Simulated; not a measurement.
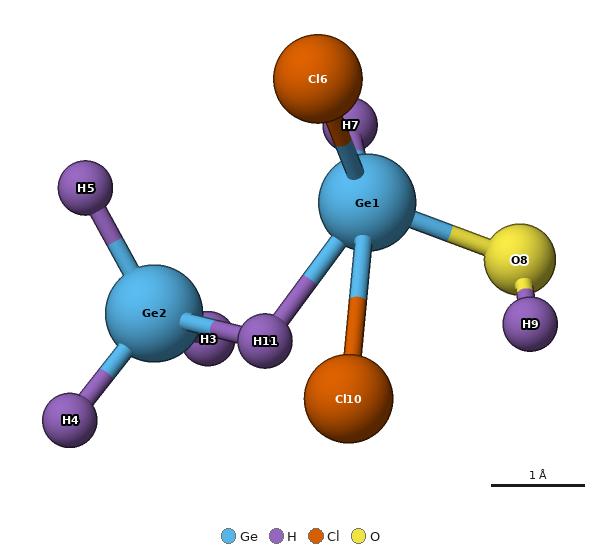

The starting structure (ball-and-stick view, seen at a tilt; atoms are numbered from 1 in the order of the input). Sticks mark near contacts.

## Molecular dynamics of Ge₂H₆Cl₂O (part 1 of 3)

System: Ge₂H₆Cl₂O.
Method: RKS PBE/def2-SVP.

It belongs to a series of runs on one base structure; here: dynamics from the highest image of the converged band. Figures and captions count atoms from 1; the log counts them from 0 in places.

**The program's output**
```
Engine: dft, x86_64-unknown-linux-gnu
Functional definition: PBE
  parameter kappa = 0.804
  parameter beta = 0.06672455060314922
  exchange = pbe_x(kappa = kappa, mu = beta*pi^2/3)
  correlation = pbe_c(beta = beta)
1583 factors; their error is unknown
mean field evaluation 1: about -140166.8369 eV, gradient 6.3e1 eV
mean field evaluation 2: about -140066.8594 eV, gradient 2.0e2 eV
mean field evaluation 4: about -140172.6963 eV, gradient 2.0e1 eV
mean field evaluation 8: about -140173.5234 eV, gradient 2.6e-1 eV
mean field evaluation 16: about -140173.4314 eV, gradient 6.3e-4 eV
mean field -140173.43135417 eV, -5151.2785893014 hartree, gradient 2.7e-5 eV, S^2 0.000000; 0 other end points of the search recorded, 0 dependent functions left out
the calculation of the forces begins
reference -140173.43139236 eV, -5151.2785907049 hartree; 56, 56 occupied and 88, 88 virtual orbitals, 1583 factors
md step     0: t =     0.00 fs  T =   100.0 K  F+E_penalty+E_count = -140173.43135417 eV  E_kin = 0.116334 eV  conserved = -140173.31502017 eV  (30 SCF iters)
these checks for a lower state are left out or cut short: starts, cluster_reference, orbital_swaps, neighbouring_geometries, increment
1583 factors; their error is unknown
mean field -140173.43007841 eV, -5151.2785424182 hartree, gradient 8.1e-5 eV, S^2 0.000000; 0 other end points of the search recorded, 0 dependent functions left out
the calculation of the forces begins
reference -140173.43011661 eV, -5151.2785438221 hartree; 56, 56 occupied and 88, 88 virtual orbitals, 1583 factors
md step     1: t =     0.50 fs  T =    98.9 K  F+E_penalty+E_count = -140173.43007841 eV  E_kin = 0.115078 eV  conserved = -140173.31500061 eV  (28 SCF iters)
[... from here on the SCF iterations and repeated set-up lines of each step are left out, up to the last step ...]
md step     2: t =     1.00 fs  T =    95.9 K  F+E_penalty+E_count = -140173.42649368 eV  E_kin = 0.111539 eV  conserved = -140173.31495510 eV  (28 SCF iters)
md step     3: t =     1.50 fs  T =    91.5 K  F+E_penalty+E_count = -140173.42130640 eV  E_kin = 0.106409 eV  conserved = -140173.31489728 eV  (28 SCF iters)
md step     4: t =     2.00 fs  T =    86.5 K  F+E_penalty+E_count = -140173.41542043 eV  E_kin = 0.100578 eV  conserved = -140173.31484269 eV  (28 SCF iters)
md step     5: t =     2.50 fs  T =    81.6 K  F+E_penalty+E_count = -140173.40969612 eV  E_kin = 0.094893 eV  conserved = -140173.31480277 eV  (28 SCF iters)
md step     6: t =     3.00 fs  T =    77.3 K  F+E_penalty+E_count = -140173.40476375 eV  E_kin = 0.089980 eV  conserved = -140173.31478327 eV  (28 SCF iters)
md step     7: t =     3.50 fs  T =    74.1 K  F+E_penalty+E_count = -140173.40093159 eV  E_kin = 0.086148 eV  conserved = -140173.31478361 eV  (28 SCF iters)
md step     8: t =     4.00 fs  T =    71.7 K  F+E_penalty+E_count = -140173.39820165 eV  E_kin = 0.083405 eV  conserved = -140173.31479655 eV  (28 SCF iters)
md step     9: t =     4.50 fs  T =    70.1 K  F+E_penalty+E_count = -140173.39637946 eV  E_kin = 0.081568 eV  conserved = -140173.31481192 eV  (28 SCF iters)
md step    10: t =     5.00 fs  T =    69.1 K  F+E_penalty+E_count = -140173.39523024 eV  E_kin = 0.080409 eV  conserved = -140173.31482116 eV  (27 SCF iters)
md step    11: t =     5.50 fs  T =    68.6 K  F+E_penalty+E_count = -140173.39461458 eV  E_kin = 0.079794 eV  conserved = -140173.31482069 eV  (28 SCF iters)
md step    12: t =     6.00 fs  T =    68.5 K  F+E_penalty+E_count = -140173.39454073 eV  E_kin = 0.079726 eV  conserved = -140173.31481471 eV  (28 SCF iters)
md step    13: t =     6.50 fs  T =    69.0 K  F+E_penalty+E_count = -140173.39509927 eV  E_kin = 0.080286 eV  conserved = -140173.31481320 eV  (28 SCF iters)
md step    14: t =     7.00 fs  T =    70.0 K  F+E_penalty+E_count = -140173.39631190 eV  E_kin = 0.081486 eV  conserved = -140173.31482570 eV  (28 SCF iters)
md step    15: t =     7.50 fs  T =    71.5 K  F+E_penalty+E_count = -140173.39798711 eV  E_kin = 0.083133 eV  conserved = -140173.31485443 eV  (30 SCF iters)
md step    16: t =     8.00 fs  T =    72.9 K  F+E_penalty+E_count = -140173.39968729 eV  E_kin = 0.084796 eV  conserved = -140173.31489172 eV  (30 SCF iters)
md step    17: t =     8.50 fs  T =    73.9 K  F+E_penalty+E_count = -140173.40085185 eV  E_kin = 0.085930 eV  conserved = -140173.31492189 eV  (30 SCF iters)
md step    18: t =     9.00 fs  T =    74.0 K  F+E_penalty+E_count = -140173.40103231 eV  E_kin = 0.086102 eV  conserved = -140173.31493018 eV  (30 SCF iters)
md step    19: t =     9.50 fs  T =    73.2 K  F+E_penalty+E_count = -140173.40011991 eV  E_kin = 0.085211 eV  conserved = -140173.31490931 eV  (30 SCF iters)
md step    20: t =    10.00 fs  T =    71.9 K  F+E_penalty+E_count = -140173.39845650 eV  E_kin = 0.083593 eV  conserved = -140173.31486300 eV  (30 SCF iters)
md step    21: t =    10.50 fs  T =    70.5 K  F+E_penalty+E_count = -140173.39677705 eV  E_kin = 0.081972 eV  conserved = -140173.31480472 eV  (30 SCF iters)
md step    22: t =    11.00 fs  T =    69.8 K  F+E_penalty+E_count = -140173.39600627 eV  E_kin = 0.081254 eV  conserved = -140173.31475181 eV  (29 SCF iters)
md step    23: t =    11.50 fs  T =    70.7 K  F+E_penalty+E_count = -140173.39698599 eV  E_kin = 0.082266 eV  conserved = -140173.31471966 eV  (30 SCF iters)
md step    24: t =    12.00 fs  T =    73.5 K  F+E_penalty+E_count = -140173.40022400 eV  E_kin = 0.085505 eV  conserved = -140173.31471916 eV  (30 SCF iters)
md step    25: t =    12.50 fs  T =    78.2 K  F+E_penalty+E_count = -140173.40573238 eV  E_kin = 0.090981 eV  conserved = -140173.31475149 eV  (30 SCF iters)
md step    26: t =    13.00 fs  T =    84.4 K  F+E_penalty+E_count = -140173.41300776 eV  E_kin = 0.098199 eV  conserved = -140173.31480883 eV  (30 SCF iters)
md step    27: t =    13.50 fs  T =    91.4 K  F+E_penalty+E_count = -140173.42115489 eV  E_kin = 0.106279 eV  conserved = -140173.31487628 eV  (29 SCF iters)
md step    28: t =    14.00 fs  T =    98.2 K  F+E_penalty+E_count = -140173.42911998 eV  E_kin = 0.114184 eV  conserved = -140173.31493628 eV  (30 SCF iters)
md step    29: t =    14.50 fs  T =   104.0 K  F+E_penalty+E_count = -140173.43596458 eV  E_kin = 0.120989 eV  conserved = -140173.31497519 eV  (29 SCF iters)
md step    30: t =    15.00 fs  T =   108.4 K  F+E_penalty+E_count = -140173.44108588 eV  E_kin = 0.126101 eV  conserved = -140173.31498530 eV  (29 SCF iters)
md step    31: t =    15.50 fs  T =   111.2 K  F+E_penalty+E_count = -140173.44431801 eV  E_kin = 0.129347 eV  conserved = -140173.31497141 eV  (29 SCF iters)
md step    32: t =    16.00 fs  T =   112.5 K  F+E_penalty+E_count = -140173.44586907 eV  E_kin = 0.130924 eV  conserved = -140173.31494487 eV  (29 SCF iters)
md step    33: t =    16.50 fs  T =   112.8 K  F+E_penalty+E_count = -140173.44614638 eV  E_kin = 0.131228 eV  conserved = -140173.31491840 eV  (30 SCF iters)
md step    34: t =    17.00 fs  T =   112.3 K  F+E_penalty+E_count = -140173.44556203 eV  E_kin = 0.130662 eV  conserved = -140173.31489953 eV  (29 SCF iters)
md step    35: t =    17.50 fs  T =   111.3 K  F+E_penalty+E_count = -140173.44441946 eV  E_kin = 0.129532 eV  conserved = -140173.31488712 eV  (30 SCF iters)
md step    36: t =    18.00 fs  T =   110.1 K  F+E_penalty+E_count = -140173.44292654 eV  E_kin = 0.128052 eV  conserved = -140173.31487421 eV  (29 SCF iters)
md step    37: t =    18.50 fs  T =   108.7 K  F+E_penalty+E_count = -140173.44129667 eV  E_kin = 0.126443 eV  conserved = -140173.31485416 eV  (30 SCF iters)
md step    38: t =    19.00 fs  T =   107.5 K  F+E_penalty+E_count = -140173.43985136 eV  E_kin = 0.125026 eV  conserved = -140173.31482531 eV  (30 SCF iters)
md step    39: t =    19.50 fs  T =   106.8 K  F+E_penalty+E_count = -140173.43904860 eV  E_kin = 0.124257 eV  conserved = -140173.31479177 eV  (29 SCF iters)
md step    40: t =    20.00 fs  T =   107.2 K  F+E_penalty+E_count = -140173.43941360 eV  E_kin = 0.124652 eV  conserved = -140173.31476156 eV  (30 SCF iters)
md step    41: t =    20.50 fs  T =   108.9 K  F+E_penalty+E_count = -140173.44140332 eV  E_kin = 0.126656 eV  conserved = -140173.31474701 eV  (29 SCF iters)
md step    42: t =    21.00 fs  T =   112.2 K  F+E_penalty+E_count = -140173.44524603 eV  E_kin = 0.130492 eV  conserved = -140173.31475394 eV  (29 SCF iters)
md step    43: t =    21.50 fs  T =   116.9 K  F+E_penalty+E_count = -140173.45083551 eV  E_kin = 0.136051 eV  conserved = -140173.31478442 eV  (29 SCF iters)
md step    44: t =    22.00 fs  T =   122.8 K  F+E_penalty+E_count = -140173.45769930 eV  E_kin = 0.142865 eV  conserved = -140173.31483394 eV  (29 SCF iters)
md step    45: t =    22.50 fs  T =   129.1 K  F+E_penalty+E_count = -140173.46506642 eV  E_kin = 0.150174 eV  conserved = -140173.31489286 eV  (30 SCF iters)
md step    46: t =    23.00 fs  T =   135.0 K  F+E_penalty+E_count = -140173.47202267 eV  E_kin = 0.157075 eV  conserved = -140173.31494786 eV  (29 SCF iters)
md step    47: t =    23.50 fs  T =   139.9 K  F+E_penalty+E_count = -140173.47772433 eV  E_kin = 0.162740 eV  conserved = -140173.31498407 eV  (30 SCF iters)
md step    48: t =    24.00 fs  T =   143.2 K  F+E_penalty+E_count = -140173.48162257 eV  E_kin = 0.166631 eV  conserved = -140173.31499134 eV  (30 SCF iters)
md step    49: t =    24.50 fs  T =   145.0 K  F+E_penalty+E_count = -140173.48362619 eV  E_kin = 0.168660 eV  conserved = -140173.31496649 eV  (30 SCF iters)
md step    50: t =    25.00 fs  T =   145.5 K  F+E_penalty+E_count = -140173.48414704 eV  E_kin = 0.169231 eV  conserved = -140173.31491591 eV  (30 SCF iters)
md step    51: t =    25.50 fs  T =   145.4 K  F+E_penalty+E_count = -140173.48399589 eV  E_kin = 0.169142 eV  conserved = -140173.31485395 eV  (30 SCF iters)
md step    52: t =    26.00 fs  T =   145.6 K  F+E_penalty+E_count = -140173.48415611 eV  E_kin = 0.169358 eV  conserved = -140173.31479785 eV  (30 SCF iters)
md step    53: t =    26.50 fs  T =   146.8 K  F+E_penalty+E_count = -140173.48551598 eV  E_kin = 0.170755 eV  conserved = -140173.31476106 eV  (30 SCF iters)
md step    54: t =    27.00 fs  T =   149.5 K  F+E_penalty+E_count = -140173.48866006 eV  E_kin = 0.173911 eV  conserved = -140173.31474892 eV  (30 SCF iters)
md step    55: t =    27.50 fs  T =   153.9 K  F+E_penalty+E_count = -140173.49378520 eV  E_kin = 0.179027 eV  conserved = -140173.31475843 eV  (31 SCF iters)
md step    56: t =    28.00 fs  T =   159.9 K  F+E_penalty+E_count = -140173.50074333 eV  E_kin = 0.185961 eV  conserved = -140173.31478257 eV  (30 SCF iters)
md step    57: t =    28.50 fs  T =   167.1 K  F+E_penalty+E_count = -140173.50915528 eV  E_kin = 0.194342 eV  conserved = -140173.31481327 eV  (30 SCF iters)
md step    58: t =    29.00 fs  T =   175.1 K  F+E_penalty+E_count = -140173.51853454 eV  E_kin = 0.203689 eV  conserved = -140173.31484508 eV  (31 SCF iters)
md step    59: t =    29.50 fs  T =   183.5 K  F+E_penalty+E_count = -140173.52837497 eV  E_kin = 0.213500 eV  conserved = -140173.31487483 eV  (30 SCF iters)
md step    60: t =    30.00 fs  T =   191.9 K  F+E_penalty+E_count = -140173.53819681 eV  E_kin = 0.223295 eV  conserved = -140173.31490197 eV  (30 SCF iters)
md step    61: t =    30.50 fs  T =   200.0 K  F+E_penalty+E_count = -140173.54755895 eV  E_kin = 0.232633 eV  conserved = -140173.31492583 eV  (30 SCF iters)
md step    62: t =    31.00 fs  T =   207.3 K  F+E_penalty+E_count = -140173.55606334 eV  E_kin = 0.241117 eV  conserved = -140173.31494680 eV  (29 SCF iters)
md step    63: t =    31.50 fs  T =   213.5 K  F+E_penalty+E_count = -140173.56336050 eV  E_kin = 0.248398 eV  conserved = -140173.31496265 eV  (29 SCF iters)
md step    64: t =    32.00 fs  T =   218.5 K  F+E_penalty+E_count = -140173.56917974 eV  E_kin = 0.254209 eV  conserved = -140173.31497036 eV  (29 SCF iters)
md step    65: t =    32.50 fs  T =   222.1 K  F+E_penalty+E_count = -140173.57338228 eV  E_kin = 0.258417 eV  conserved = -140173.31496539 eV  (30 SCF iters)
md step    66: t =    33.00 fs  T =   224.4 K  F+E_penalty+E_count = -140173.57603637 eV  E_kin = 0.261094 eV  conserved = -140173.31494284 eV  (29 SCF iters)
md step    67: t =    33.50 fs  T =   225.7 K  F+E_penalty+E_count = -140173.57749121 eV  E_kin = 0.262590 eV  conserved = -140173.31490079 eV  (29 SCF iters)
md step    68: t =    34.00 fs  T =   226.6 K  F+E_penalty+E_count = -140173.57840571 eV  E_kin = 0.263563 eV  conserved = -140173.31484296 eV  (29 SCF iters)
md step    69: t =    34.50 fs  T =   227.7 K  F+E_penalty+E_count = -140173.57968796 eV  E_kin = 0.264908 eV  conserved = -140173.31478001 eV  (29 SCF iters)
md step    70: t =    35.00 fs  T =   230.0 K  F+E_penalty+E_count = -140173.58232545 eV  E_kin = 0.267597 eV  conserved = -140173.31472832 eV  (29 SCF iters)
md step    71: t =    35.50 fs  T =   234.2 K  F+E_penalty+E_count = -140173.58713575 eV  E_kin = 0.272434 eV  conserved = -140173.31470135 eV  (29 SCF iters)
md step    72: t =    36.00 fs  T =   240.5 K  F+E_penalty+E_count = -140173.59453915 eV  E_kin = 0.279832 eV  conserved = -140173.31470745 eV  (29 SCF iters)
md step    73: t =    36.50 fs  T =   249.0 K  F+E_penalty+E_count = -140173.60444266 eV  E_kin = 0.289700 eV  conserved = -140173.31474236 eV  (29 SCF iters)
md step    74: t =    37.00 fs  T =   259.2 K  F+E_penalty+E_count = -140173.61630447 eV  E_kin = 0.301512 eV  conserved = -140173.31479272 eV  (29 SCF iters)
md step    75: t =    37.50 fs  T =   270.3 K  F+E_penalty+E_count = -140173.62933900 eV  E_kin = 0.314496 eV  conserved = -140173.31484271 eV  (29 SCF iters)
md step    76: t =    38.00 fs  T =   281.8 K  F+E_penalty+E_count = -140173.64276187 eV  E_kin = 0.327882 eV  conserved = -140173.31487982 eV  (29 SCF iters)
md step    77: t =    38.50 fs  T =   293.2 K  F+E_penalty+E_count = -140173.65597639 eV  E_kin = 0.341074 eV  conserved = -140173.31490227 eV  (27 SCF iters)
md step    78: t =    39.00 fs  T =   304.1 K  F+E_penalty+E_count = -140173.66863240 eV  E_kin = 0.353721 eV  conserved = -140173.31491188 eV  (27 SCF iters)
md step    79: t =    39.50 fs  T =   314.3 K  F+E_penalty+E_count = -140173.68058906 eV  E_kin = 0.365674 eV  conserved = -140173.31491463 eV  (27 SCF iters)
md step    80: t =    40.00 fs  T =   324.0 K  F+E_penalty+E_count = -140173.69181906 eV  E_kin = 0.376903 eV  conserved = -140173.31491646 eV  (28 SCF iters)
md step    81: t =    40.50 fs  T =   333.0 K  F+E_penalty+E_count = -140173.70231748 eV  E_kin = 0.387397 eV  conserved = -140173.31492013 eV  (27 SCF iters)
md step    82: t =    41.00 fs  T =   341.4 K  F+E_penalty+E_count = -140173.71205767 eV  E_kin = 0.397134 eV  conserved = -140173.31492416 eV  (27 SCF iters)
md step    83: t =    41.50 fs  T =   349.1 K  F+E_penalty+E_count = -140173.72101099 eV  E_kin = 0.406088 eV  conserved = -140173.31492345 eV  (29 SCF iters)
md step    84: t =    42.00 fs  T =   356.1 K  F+E_penalty+E_count = -140173.72922250 eV  E_kin = 0.414310 eV  conserved = -140173.31491235 eV  (28 SCF iters)
md step    85: t =    42.50 fs  T =   362.8 K  F+E_penalty+E_count = -140173.73690690 eV  E_kin = 0.422022 eV  conserved = -140173.31488535 eV  (27 SCF iters)
md step    86: t =    43.00 fs  T =   369.3 K  F+E_penalty+E_count = -140173.74452277 eV  E_kin = 0.429680 eV  conserved = -140173.31484317 eV  (27 SCF iters)
md step    87: t =    43.50 fs  T =   376.5 K  F+E_penalty+E_count = -140173.75276020 eV  E_kin = 0.437966 eV  conserved = -140173.31479378 eV  (27 SCF iters)
md step    88: t =    44.00 fs  T =   384.8 K  F+E_penalty+E_count = -140173.76240930 eV  E_kin = 0.447657 eV  conserved = -140173.31475239 eV  (28 SCF iters)
md step    89: t =    44.50 fs  T =   394.9 K  F+E_penalty+E_count = -140173.77412102 eV  E_kin = 0.459384 eV  conserved = -140173.31473664 eV  (27 SCF iters)
md step    90: t =    45.00 fs  T =   406.9 K  F+E_penalty+E_count = -140173.78814125 eV  E_kin = 0.473384 eV  conserved = -140173.31475703 eV  (27 SCF iters)
md step    91: t =    45.50 fs  T =   420.6 K  F+E_penalty+E_count = -140173.80414814 eV  E_kin = 0.489337 eV  conserved = -140173.31481139 eV  (28 SCF iters)
md step    92: t =    46.00 fs  T =   435.3 K  F+E_penalty+E_count = -140173.82128756 eV  E_kin = 0.506404 eV  conserved = -140173.31488403 eV  (28 SCF iters)
md step    93: t =    46.50 fs  T =   450.0 K  F+E_penalty+E_count = -140173.83841326 eV  E_kin = 0.523460 eV  conserved = -140173.31495298 eV  (27 SCF iters)
md step    94: t =    47.00 fs  T =   463.7 K  F+E_penalty+E_count = -140173.85442964 eV  E_kin = 0.539431 eV  conserved = -140173.31499901 eV  (27 SCF iters)
md step    95: t =    47.50 fs  T =   475.9 K  F+E_penalty+E_count = -140173.86859351 eV  E_kin = 0.553581 eV  conserved = -140173.31501250 eV  (27 SCF iters)
md step    96: t =    48.00 fs  T =   486.2 K  F+E_penalty+E_count = -140173.88066691 eV  E_kin = 0.565672 eV  conserved = -140173.31499533 eV  (28 SCF iters)
md step    97: t =    48.50 fs  T =   495.1 K  F+E_penalty+E_count = -140173.89089306 eV  E_kin = 0.575935 eV  conserved = -140173.31495828 eV  (28 SCF iters)
md step    98: t =    49.00 fs  T =   502.8 K  F+E_penalty+E_count = -140173.89983794 eV  E_kin = 0.584924 eV  conserved = -140173.31491438 eV  (27 SCF iters)
md step    99: t =    49.50 fs  T =   510.0 K  F+E_penalty+E_count = -140173.90818081 eV  E_kin = 0.593305 eV  conserved = -140173.31487565 eV  (27 SCF iters)
md step   100: t =    50.00 fs  T =   517.2 K  F+E_penalty+E_count = -140173.91652518 eV  E_kin = 0.601676 eV  conserved = -140173.31484913 eV  (27 SCF iters)
md step   101: t =    50.50 fs  T =   524.7 K  F+E_penalty+E_count = -140173.92528746 eV  E_kin = 0.610452 eV  conserved = -140173.31483553 eV  (27 SCF iters)
md step   102: t =    51.00 fs  T =   532.8 K  F+E_penalty+E_count = -140173.93468637 eV  E_kin = 0.619856 eV  conserved = -140173.31483011 eV  (28 SCF iters)
md step   103: t =    51.50 fs  T =   541.5 K  F+E_penalty+E_count = -140173.94482138 eV  E_kin = 0.629997 eV  conserved = -140173.31482432 eV  (28 SCF iters)
md step   104: t =    52.00 fs  T =   551.0 K  F+E_penalty+E_count = -140173.95579933 eV  E_kin = 0.640988 eV  conserved = -140173.31481154 eV  (27 SCF iters)
md step   105: t =    52.50 fs  T =   561.4 K  F+E_penalty+E_count = -140173.96783414 eV  E_kin = 0.653043 eV  conserved = -140173.31479124 eV  (30 SCF iters)
md step   106: t =    53.00 fs  T =   572.9 K  F+E_penalty+E_count = -140173.98125016 eV  E_kin = 0.666479 eV  conserved = -140173.31477132 eV  (27 SCF iters)
md step   107: t =    53.50 fs  T =   585.9 K  F+E_penalty+E_count = -140173.99635705 eV  E_kin = 0.681591 eV  conserved = -140173.31476570 eV  (28 SCF iters)
md step   108: t =    54.00 fs  T =   600.4 K  F+E_penalty+E_count = -140174.01323884 eV  E_kin = 0.698453 eV  conserved = -140173.31478624 eV  (28 SCF iters)
md step   109: t =    54.50 fs  T =   616.1 K  F+E_penalty+E_count = -140174.03157400 eV  E_kin = 0.716739 eV  conserved = -140173.31483500 eV  (27 SCF iters)
md step   110: t =    55.00 fs  T =   632.4 K  F+E_penalty+E_count = -140174.05060761 eV  E_kin = 0.735707 eV  conserved = -140173.31490063 eV  (27 SCF iters)
md step   111: t =    55.50 fs  T =   648.4 K  F+E_penalty+E_count = -140174.06932584 eV  E_kin = 0.754363 eV  conserved = -140173.31496308 eV  (28 SCF iters)
md step   112: t =    56.00 fs  T =   663.4 K  F+E_penalty+E_count = -140174.08676766 eV  E_kin = 0.771765 eV  conserved = -140173.31500274 eV  (27 SCF iters)
```

The PBE/def2-SVP dynamics run behind this (11 atoms in its input) took 4.5 min on 4 threads of AMD EPYC 7B13 (Zen 3), with a peak memory of 0.29 GiB. Launch command: `dft run input.yaml --threads 4 --pin off --max-ram 5120MiB --backend cpu --events-out ev --progress --plain --runs-dir out`. The host was shared, and the program was a development build.
